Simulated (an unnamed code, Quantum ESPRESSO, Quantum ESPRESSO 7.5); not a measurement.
# Band edges of In2Se2, 1 layer under strain

Aim: band edges, gap and stiffness of In2Se2, 1 layer under biaxial strain.

Program: Quantum ESPRESSO 7.5. Level of theory: plane-wave DFT, PBE, GBRV ultrasoft pseudopotentials (geometry by the unnamed code with PAW datasets; geometry under PBE). Results are calculated unless marked as measured.

## Step 1: Set-up

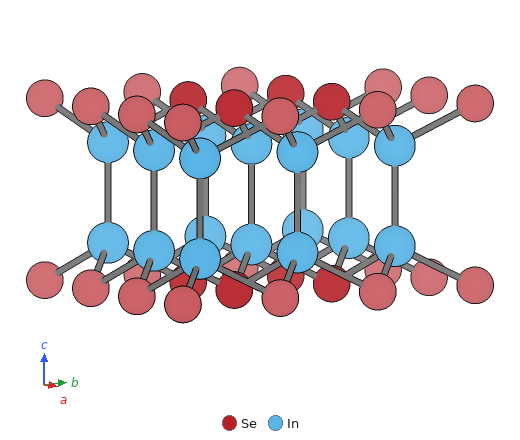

The cell as given, from the side, with the c axis up (selenium red, indium blue). 2×2×1 cells are drawn. Some periodic images of atoms are drawn too.

The cell holds 4 atoms: 2 Se and 2 In. Its edges and angles: a = 4.134 Å, b = 4.134 Å, c = 20.143 Å, α = 90.0°, β = 90.0°, γ = 120.0°. It derives from In2Se2. Vacuum lies along c.

## Step 2: Geometry from the unnamed code

The geometry comes first, from a plane-wave PAW code, so that the later runs on this slab share one structure.

File input.yaml:

```yaml
crystal:
  lattice:
    - [4.134, 0.0, 0.0]
    - [-2.067, 3.5801490192, 0.0]
    - [0.0, 0.0, 20.1429094641]
  atoms:
    - { symbol: Se, position: [0.3333333333, 0.6666666667, 0.3723394584] }
    - { symbol: In, position: [0.0, 0.0, 0.4295037292] }
    - { symbol: In, position: [0.0, 0.0, 0.5704962708] }
    - { symbol: Se, position: [0.3333333333, 0.6666666667, 0.6276605416] }
kpoints:
  mp_grid: { grid: [6, 6, 1] }
hamiltonian:
  xc: pbe
scf:
  occupations: { method: fermi_dirac, width: 0.05 }
  convergence: { dr2_threshold: 1.0e-08 }
efield:
  axis: 3
  dipole_correction: true
  ramp_position: 0.97
  ramp_width: 0.04
relax:
  f_tol: 0.01
  cell: { fix: [c, alpha, beta] }
output:
  write_potential: true
  write_density: true
  volumetric_format: npy
```

On the command line:

```sh
$ dft run input.yaml --threads 4 --pin off --max-ram 8192MiB --backend cpu --events-out ev --progress --plain --runs-dir out
```

Numbers of over 12 decimals in the logs are rounded to 6 here.

Log:

```text
Warning: relax.cell: scf.convergence.dr2_threshold = 1e-8 eV is looser than the 4e-10 eV advised for a relaxation that steers and ends on the stress (1e-10 eV for each atom of the cell: 4). What an SCF threshold leaves in a stress goes as its square root, and in the free energy as the threshold itself, and one threshold admits the most on a small cell: [figures from the program's tests cut] Set scf.convergence.dr2_threshold to 4e-10 eV or tighter. The threshold is an SCF's pass mark: one that does not reach it within its budget of iterations ends unconverged, or closes short of it on a stop that the run arms, and scf.convergence.dr2_threshold's page says what that costs each kind of run
Engine: dft, aarch64-unknown-linux-gnu
Pseudopotentials: kind: paw
Pseudopotential: Se, paw, valence charge 16, recommended cutoff 420 eV (normal), Se.paw
Pseudopotential: In, paw, valence charge 13, recommended cutoff 420 eV (normal), In.paw
Functional definition: PBE
  parameter kappa = 0.804
  parameter beta = 0.066725
  exchange = pbe_x(kappa = kappa, mu = beta*pi^2/3)
  correlation = pbe_c(beta = beta)
Crystal: 4 atoms, lattice volume = 298.122 Å³
Basis set: ecut = 420 eV, 5767 PW (Γ), exchange–correlation on 60×60×270 points (8 copies of the dense FFT grid, shifted against one another)
Bands: 35, of which v1, the nominal top of the filled ones, is band 29 counted from 1 (28 counted from 0)
Symmetry: 6 space group operations
k-points: 7 of 36 (time reversal used)
Non-local potential: Se, projectors of the file, l = 0: 2, l = 1: 2, l = 2: 3, l = 3: 1
Non-local potential: In, projectors of the file, l = 0: 2, l = 1: 2, l = 2: 2, l = 3: 2
PAW form: soft (Blöchl's): semilocal exchange-correlation on the pseudo side does not see the compensation charge
PAW one-centre angular grid: Se, 590 points (default); XC on 64 Gauss nodes
PAW one-centre angular grid: In, 590 points (default); XC on 64 Gauss nodes
Initial density: superposition of atomic densities (neutral atoms: chi_scale 0, normalization atom), corrected by the library's trained network
Initial wavefunctions: pseudopotential atomic-orbital guess
Functional: x = pbe(κ = 0.804, μ = 0.219515), c = pbe(β = 0.066725)
SCF iter   1: F=—  HF=-22135.874305 eV  |F-HF|=—  |Δ(HF+E_count)|=         —  Δρ=1.33e-3  dr2=1.04e-2  ethr=1.77e-3  p=-0.000 e·Å  D=-3.07e-5 V/Å  ΔV_dip=0.00 eV  dr2_dipole=1.83e-8  V_vac-E_F(+/−)=5.11/5.11 eV  ⟨swp⟩=7.9  Hψ=1167  notcnv=0
efield: sawtooth ramp at fractional position 0.9700 (set: `efield.ramp_position`, or a place that a band, a saddle search or an elastic batch's reference lends), width 0.0400; the density the first Hamiltonian is built on has a dipole p = -0.000 e·Å; the dipole correction subtracts the counter field D = -3.07e-5 V/Å, which shifts the + side's vacuum level by +0.00 eV against the − side's; the planar-averaged density in the ramp window peaks in size at 9.6e-6 e/Å³
preconditioner: auto → Resta (q_TF=auto, 2.077 Å⁻¹)  ε∞=1.9  [insulator: Δε(μ)=0.941 eV  Ē_g=13.816 eV  σ=0.050 eV  W_gap=1.00  n_scr=54 (ndim 8)  ℏωp=13.3 eV  f_vac=0.590  D(μ)=0.00/eV (n_scr^D=0)  ε∞_Penn≈1.9  vacuum switching on, ρ_ref=1.4e-2 e/Å³]
SCF iter   2: F=—  HF=-22135.873581 eV  |F-HF|=—  |Δ(HF+E_count)|=   7.24e-4  Δρ=4.80e-4  dr2=1.85e-3  ethr=1.80e-5  p=-0.000 e·Å  D=-6.63e-5 V/Å  ΔV_dip=0.00 eV  dr2_dipole=3.24e-7  V_vac-E_F(+/−)=5.11/5.11 eV  ⟨swp⟩=2.0  Hψ=394  notcnv=0  defer=7
SCF iter   3: F=—  HF=-22135.873564 eV  |F-HF|=—  |Δ(HF+E_count)|=   1.67e-5  Δρ=2.79e-4  dr2=3.07e-4  ethr=3.18e-6  p=0.000 e·Å  D=7.99e-5 V/Å  ΔV_dip=-0.00 eV  dr2_dipole=6.73e-7  V_vac-E_F(+/−)=5.14/5.14 eV  ⟨swp⟩=2.0  Hψ=276  notcnv=0  defer=7
SCF iter   4: F=—  HF=-22135.873783 eV  |F-HF|=—  |Δ(HF+E_count)|=   2.19e-4  Δρ=1.13e-4  dr2=7.54e-5  ethr=5.30e-7  p=-0.001 e·Å  D=-3.70e-4 V/Å  ΔV_dip=0.01 eV  dr2_dipole=1.15e-5  V_vac-E_F(+/−)=5.15/5.15 eV  ⟨swp⟩=2.0  Hψ=306  notcnv=0  defer=7
SCF iter   5: F=—  HF=-22135.873832 eV  |F-HF|=—  |Δ(HF+E_count)|=   4.91e-5  Δρ=6.21e-5  dr2=9.60e-5  ethr=1.30e-7  p=0.001 e·Å  D=6.80e-4 V/Å  ΔV_dip=-0.01 eV  dr2_dipole=4.21e-5  V_vac-E_F(+/−)=5.15/5.16 eV  ⟨swp⟩=2.0  Hψ=304  notcnv=0  defer=7
SCF iter   6: F=—  HF=-22135.873828 eV  |F-HF|=—  |Δ(HF+E_count)|=   4.46e-6  Δρ=1.48e-5  dr2=9.84e-7  ethr=1.30e-7  p=0.000 e·Å  D=1.96e-5 V/Å  ΔV_dip=-0.00 eV  dr2_dipole=1.07e-7  V_vac-E_F(+/−)=5.16/5.16 eV  ⟨swp⟩=1.6  Hψ=245  notcnv=0  defer=7
SCF iter   7: F=—  HF=-22135.873863 eV  |F-HF|=—  |Δ(HF+E_count)|=   3.50e-5  Δρ=5.17e-6  dr2=9.25e-8  ethr=1.70e-9  p=-0.000 e·Å  D=-1.23e-5 V/Å  ΔV_dip=0.00 eV  dr2_dipole=9.92e-10  V_vac-E_F(+/−)=5.16/5.16 eV  ⟨swp⟩=2.9  Hψ=461  notcnv=0  defer=7
SCF iter   8: F=—  HF=-22135.873863 eV  |F-HF|=—  |Δ(HF+E_count)|=   1.33e-7  Δρ=1.49e-6  dr2=1.20e-8  ethr=1.59e-10  p=-0.000 e·Å  D=-3.72e-6 V/Å  ΔV_dip=0.00 eV  dr2_dipole=6.79e-10  V_vac-E_F(+/−)=5.16/5.16 eV  ⟨swp⟩=2.0  Hψ=372  notcnv=0  defer=7
SCF iter   9: F=-22135.873863 eV  HF=-22135.873863 eV  |F-HF|=7.97e-10  |Δ(HF+E_count)|=   5.97e-9  Δρ=4.40e-7  dr2=6.08e-10  ethr=1.72e-11  p=-0.000 e·Å  D=-6.82e-6 V/Å  ΔV_dip=0.00 eV  dr2_dipole=9.97e-11  V_vac-E_F(+/−)=5.16/5.16 eV  ⟨swp⟩=8.1  Hψ=1425  notcnv=0
SCF 1 converged in 9 iterations: F = -22135.873863 eV  dr2 = 6.08e-10
  greatest PAW one-centre occupation: 1.000 electrons in one spin orbital (limit 2), on the Se atom at site 3 (counted from 0), in its partial waves of l = 2
relax step   1: F+E_penalty+E_count = -22135.87386302 eV  Δ(F+E_penalty+E_count) = +0.000e0 eV  max|allowed force component| = 5.722e-1 eV/Å  Δτ_max = 0.0000 Å  P = +0.478 GPa  Ω = 298.122 Å³  fix = [c, alpha, beta]  reactions: c +0.639 GPa  (9 SCF iters, accepted)
Crystal: 4 atoms, lattice volume = 292.359 Å³
Basis set: ecut = 420 eV, 5707 PW (Γ), exchange–correlation on 60×60×270 points (8 copies of the dense FFT grid, shifted against one another)
Initial density: handed on by an earlier stage of this run
Initial wavefunctions: those handed on with the density
iter 1 solved again at ethr=2.26e-4 eV; its pass at ethr=3.10e-3 eV (dr2=1.31e-1 eV) is discarded
SCF iter   1: F=—  HF=-22135.871912 eV  |F-HF|=—  |Δ(HF+E_count)|=         —  Δρ=4.24e-3  dr2=1.31e-1  ethr=2.26e-4  p=0.000 e·Å  D=3.86e-6 V/Å  ΔV_dip=-0.00 eV  dr2_dipole=8.42e-10  V_vac-E_F(+/−)=5.24/5.24 eV  ⟨swp⟩=1.0  Hψ=1250  notcnv=0
[...]
SCF iter   7: F=—  HF=-22135.931396 eV  |F-HF|=—  |Δ(HF+E_count)|=   6.07e-6  Δρ=8.47e-6  dr2=1.59e-7  ethr=1.63e-8  p=0.000 e·Å  D=1.96e-5 V/Å  ΔV_dip=-0.00 eV  dr2_dipole=6.31e-9  V_vac-E_F(+/−)=5.21/5.21 eV  ⟨swp⟩=2.0  Hψ=274  notcnv=0
SCF iter   8: F=—  HF=-22135.931396 eV  |F-HF|=—  |Δ(HF+E_count)|=   3.22e-7  Δρ=2.21e-6  dr2=1.30e-8  ethr=2.73e-10  p=0.000 e·Å  D=1.23e-5 V/Å  ΔV_dip=-0.00 eV  dr2_dipole=5.25e-10  V_vac-E_F(+/−)=5.21/5.21 eV  ⟨swp⟩=2.0  Hψ=445  notcnv=0
SCF iter   9: F=-22135.931396 eV  HF=-22135.931396 eV  |F-HF|=6.95e-10  |Δ(HF+E_count)|=   7.92e-9  Δρ=5.22e-7  dr2=6.24e-10  ethr=1.72e-11  p=0.000 e·Å  D=9.90e-6 V/Å  ΔV_dip=-0.00 eV  dr2_dipole=1.01e-12  V_vac-E_F(+/−)=5.21/5.21 eV  ⟨swp⟩=8.0  Hψ=1496  notcnv=0
SCF 3 converged in 9 iterations: F = -22135.931396 eV  dr2 = 6.24e-10
relax step   3: F+E_penalty+E_count = -22135.93139592 eV  Δ(F+E_penalty+E_count) = -5.753e-2 eV  max|allowed force component| = 7.455e-2 eV/Å  Δτ_max = 0.0943 Å  P = -0.091 GPa  Ω = 295.339 Å³  energy of the carried Pulay correction = +2.026e-4 eV  fix = [c, alpha, beta]  reactions: c +0.030 GPa  (9 SCF iters, accepted)
[...]
relax step   4: F+E_penalty+E_count = -22135.93458930 eV  Δ(F+E_penalty+E_count) = -3.193e-3 eV  max|allowed force component| = 3.044e-2 eV/Å  Δτ_max = 0.0176 Å  P = -0.064 GPa  Ω = 292.485 Å³  energy of the carried Pulay correction = +4.138e-4 eV  fix = [c, alpha, beta]  reactions: c -0.007 GPa  (8 SCF iters, accepted)
[...]
relax step   5: F+E_penalty+E_count = -22135.93501940 eV  Δ(F+E_penalty+E_count) = -4.301e-4 eV  max|allowed force component| = 8.599e-3 eV/Å  Δτ_max = 0.0047 Å  P = -0.018 GPa  Ω = 291.289 Å³  energy of the carried Pulay correction = +5.033e-4 eV  fix = [c, alpha, beta]  reactions: c -0.023 GPa  (7 SCF iters, accepted)
Initial wavefunctions: pseudopotential atomic-orbital guess (no wavefunctions were taken with the density)
iter 1 solved again at ethr=5.74e-8 eV; its pass at ethr=3.10e-3 eV (dr2=3.33e-5 eV) is discarded
SCF iter   1: F=—  HF=-22135.934452 eV  |F-HF|=—  |Δ(HF+E_count)|=         —  Δρ=2.22e-5  dr2=2.64e-7  ethr=5.74e-8  p=0.000 e·Å  D=9.90e-6 V/Å  ΔV_dip=-0.00 eV  dr2_dipole=3.93e-11  V_vac-E_F(+/−)=5.19/5.19 eV  ⟨swp⟩=4.0  Hψ=1910  notcnv=0
efield: sawtooth ramp at fractional position 0.9700 (set: `efield.ramp_position`, or a place that a band, a saddle search or an elastic batch's reference lends), width 0.0400; the density the first Hamiltonian is built on has a dipole p = 0.000 e·Å; the dipole correction subtracts the counter field D = 9.90e-6 V/Å, which shifts the + side's vacuum level by -0.00 eV against the − side's; the planar-averaged density in the ramp window peaks in size at 1.2e-5 e/Å³
preconditioner: auto → Resta (q_TF=auto, 2.085 Å⁻¹)  ε∞=2.0  [insulator: Δε(μ)=1.398 eV  Ē_g=13.727 eV  σ=0.050 eV  W_gap=1.00  n_scr=54 (ndim 8)  ℏωp=13.4 eV  f_vac=0.579  D(μ)=0.00/eV (n_scr^D=0)  ε∞_Penn≈2.0  vacuum switching on, ρ_ref=1.4e-2 e/Å³]
SCF iter   2: F=—  HF=-22135.934513 eV  |F-HF|=—  |Δ(HF+E_count)|=   6.10e-5  Δρ=1.02e-5  dr2=5.63e-8  ethr=4.55e-10  p=0.000 e·Å  D=1.18e-5 V/Å  ΔV_dip=-0.00 eV  dr2_dipole=1.06e-10  V_vac-E_F(+/−)=5.19/5.19 eV  ⟨swp⟩=2.0  Hψ=445  notcnv=0
SCF iter   3: F=-22135.934513 eV  HF=-22135.934513 eV  |F-HF|=1.20e-9  |Δ(HF+E_count)|=   6.29e-8  Δρ=2.58e-6  dr2=7.40e-9  ethr=1.72e-11  p=0.000 e·Å  D=6.24e-6 V/Å  ΔV_dip=-0.00 eV  dr2_dipole=1.83e-9  V_vac-E_F(+/−)=5.19/5.19 eV  ⟨swp⟩=9.3  Hψ=1764  notcnv=0
SCF 6 converged in 3 iterations: F = -22135.934513 eV  dr2 = 7.40e-9
relax step   6: F+E_penalty+E_count = -22135.93451264 eV  Δ(F+E_penalty+E_count) = +5.068e-4 eV  max|allowed force component| = 8.536e-3 eV/Å  Δτ_max = 0.0000 Å  P = -0.019 GPa  Ω = 291.289 Å³  fix = [c, alpha, beta]  reactions: c -0.023 GPa  stress off target by 1.65e-2 GPa on what of the cell is left free  SCF on the basis re-selected at this cell (its energy is not comparable with the rows above)  (3 SCF iters)
basis re-selected at this cell: Δ(F+E_penalty+E_count) = +5.068e-4 eV, ΔP = -0.000 GPa vs the last step (what re-selecting the basis moved, of the pressure what is left beyond the Pulay correction that the steps carried, after the strain that the cell walked since its last selection, with what the two solves' SCF thresholds leave and, on support functions, any second-order correction that the steps lacked; it is no m [...]
WARN: The output density's exchange-correlation potential varies sharply where the density is thin. Do not read a vacuum level from v_tot or v_xc, or from such a field of the output density. On a cell that repeats whose density bears no net charge and no dipole along the vacuum's axis use v_es (v_loc + v_h of the components); under efield.dipole_correction with no amplitude use v_es + v_field, which holds any externa [...]
SCF converged after 3 iterations
Free energy (F): -22135.934513 eV
Harris-Foulkes:  -22135.934513 eV  (|F-HF|=1.20e-9)
Internal energy: -22135.934512 eV  (E = F + TS)
E sigma→0 (E₀):  -22135.934513 eV
Entropy (-TS):   -0.000000 eV (-0.000 meV/atom)
Fermi energy:    -0.160210 eV
Dipole field:    D = 0.000054 V/Å  (p = 0.000087 e·Å, saw-weighted, corrected)
Work function:   Φ+ = 5.1908 eV   Φ− = 5.1919 eV
Levels:          The Fermi level and band energies are counted from a zero that moves with the ramp; work functions are not
--- Per-component energies (eV) ---
  E_band       = -1342.493066
  E_kinetic    = 720.541834
  E_local      = -34542.391947  (includes V_loc(G=0)·N_el)
  E_nonlocal   = -457.013382
  E_hartree    = 16749.397652
  E_xc         = -637.596669
  E_vxc        = -392.934482  (∫ρ·V_xc dr)
  E_paw        = -12132.842706  (= ΣΔE_a)
  E_vpaw       = -169.489264  (= ΣTr[D̂ρ^β])
  E_aug_tail   = -0.001160  (compensation charges beyond the density's cutoff)
  E_efield     = 0.000000  (sawtooth field / dipole correction)
  E_vefield    = -0.000630  (∫n·V_field dr)
  E_ewald      = 8163.971866
  E_smearing   = -0.000000  (= −TS)
  E_closure    = 0.000000  (closes the sum)
  Σ components = -22135.934513   (vs F -22135.934513, Δ=0.00e0)
--- Forces (eV/Å), atoms counted from 1 ---
  atom   1  Se    -0.00000000     0.00000000     0.00846490
  atom   2  In     0.00000000    -0.00000000    -0.00126153
  atom   3  In     0.00000000    -0.00000000     0.00132806
  atom   4  Se    -0.00000000     0.00000000    -0.00853783
  max |Σ_I F_I| component: 6.40e-6 eV/Å
--- Stress (GPa, compression-positive) ---
       -0.016513      -0.000000       0.000000
        0.000000      -0.016513       0.000000
        0.000000       0.000000      -0.023182
  P = ⅓ Tr σ = -0.0187 GPa (-0.187 kbar)
--- Band table (eV; the first three rows and the last of 7) ---
  k-point 0: bands = [... 25 lower, -1.4958, -1.4237, -1.4237, -0.9718, 0.4917, 1.7101, 3.9696, 3.9696, ... 2 higher]
  k-point 1: bands = [... 25 lower, -2.3569, -1.7856, -1.6812, -0.9065, 1.4006, 2.4148, 3.2980, 4.1855, ... 2 higher]
  k-point 2: bands = [... 25 lower, -2.5896, -2.2726, -2.1212, -1.2647, 1.5423, 1.5434, 3.5569, 3.7896, ... 2 higher]
  k-point 6: bands = [... 25 lower, -3.6407, -2.6223, -2.1792, -1.9769, 1.6909, 2.0391, 3.1040, 4.1451, ... 2 higher]
--- Relaxed structure (5 steps of the walk, 4 accepted, 1 SCFs on fresh bases) ---
  F+E_penalty+E_count = -22135.93451264 eV   max|allowed force component| = 8.536e-3 eV/Å   (the final SCF, on the basis selected at the relaxed cell)
  cell:  # Å, volume = 291.2893 Å³
    - [4.086353, 0.0, 0]
    - [-2.043176, 3.538885, 0]
    - [0, 0, 20.1429094641]
  atoms:
    - { symbol: Se, position: [0.333333, 0.666667, 0.366550] }
    - { symbol: In, position: [0, -3.700743415524894e-17, 0.429842] }
    - { symbol: In, position: [0, -3.700743415524894e-17, 0.570158] }
    - { symbol: Se, position: [0.333333, 0.666667, 0.633450] }
```

Wall time 8.1 s (4 threads of Arm Neoverse V2, shared host); peak memory 0.59 GiB.

The steps of the relaxation:

```tsv
step	energy less that of the first step (eV)	largest force component (eV/Å)	pressure (GPa)	volume (Å³)
1	0.0000	0.5722	0.48	298.12
2	0.0332	1.0343	-0.74	292.36
3	-0.0575	0.0745	-0.09	295.34
4	-0.0607	0.0304	-0.06	292.48
5	-0.0612	0.0086	-0.02	291.29
6*	-0.0606	0.0085	-0.02	291.29
```

Relaxation steps marked * repeat the geometry before them on a plane-wave basis chosen anew for their cell, so energy and pressure can jump there. Relaxation step 2 was tried and not accepted.

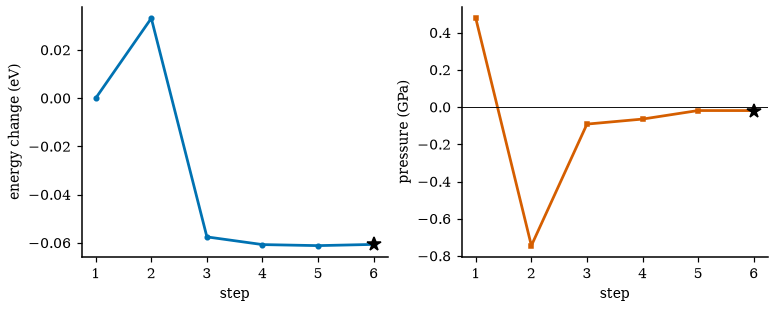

Energy and pressure along the relaxation. Stars mark steps on a basis chosen anew.

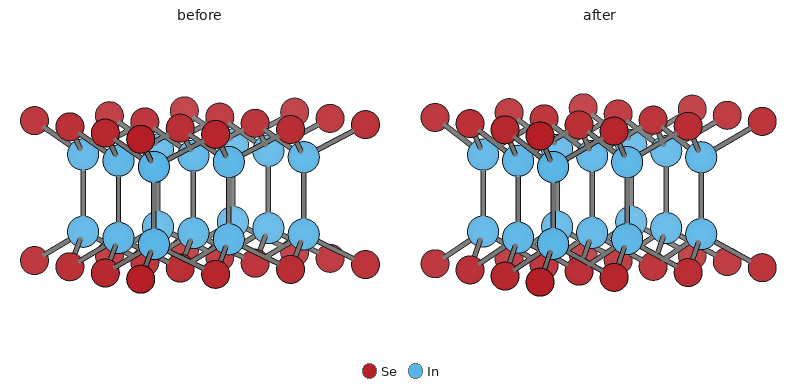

Before and after, at one scale.

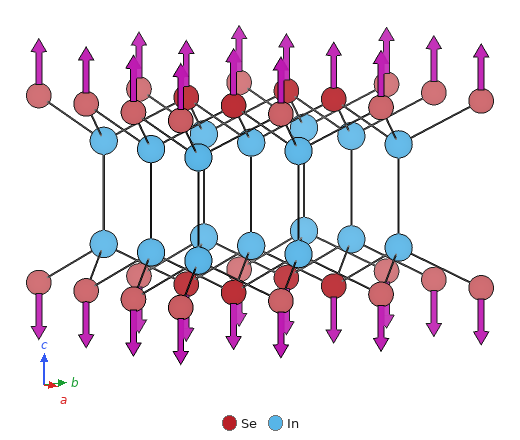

Displacements in the relaxation, exaggerated, measured against the changing cell; the longest in the cell stands for 0.12 Å. 2×2×1 cells are drawn. Some periodic images of atoms are drawn too.

```tsv
cell as run	before	after	change
a (Å)	4.134	4.086	-1.2 %
b (Å)	4.134	4.086	-1.2 %
```

The atoms that moved most (Å, along periodic axes as changes of fractional coordinates times the final cell, across vacuum about the mean position):

```tsv
atom	dx	dy	dz	length
Se4	0.000	0.000	0.117	0.117
Se1	0.000	0.000	-0.117	0.117
In3	0.000	0.000	-0.007	0.007
In2	0.000	0.000	0.007	0.007
```

Final coordinates:

```xyz
4
Lattice="4.0864 0.0000 0.0000 -2.0432 3.5389 0.0000 0.0000 0.0000 20.1429" Properties=species:S:1:pos:R:3
Se    0.0000    2.3593    7.3834
In    0.0000    0.0000    8.6583
In    0.0000    0.0000   11.4846
Se    0.0000    2.3593   12.7595
```

Read from the output:

* free energy: -22135.9345 eV
* Fermi energy: -0.1602 eV
* gap by band count: 1.398 eV
* symmetry operations: 6
* dipole along the normal: 8.69e-5 e·Å
* vacuum level at the upper face over a Fermi level inside the gap: 5.191 eV
* vacuum level at the lower face over a Fermi level inside the gap: 5.192 eV

(Part 1 of 2 ends here.)

[Logs are printed without paths, hosts, clocks, repeated set-up lines and the standing remarks that a program may print on its own settings, such as how far it seeks lower states.]

[Hosts, paths, dates, database ids (printed as entryN), source tags and the programs' standing remarks are cut or masked in the printed files.]

[Maps of the electrostatic potential energy from the unnamed code leave out the sawtooth potential of an applied field or a dipole correction, so their vacuum need not be flat; planar profiles and work functions include it.]
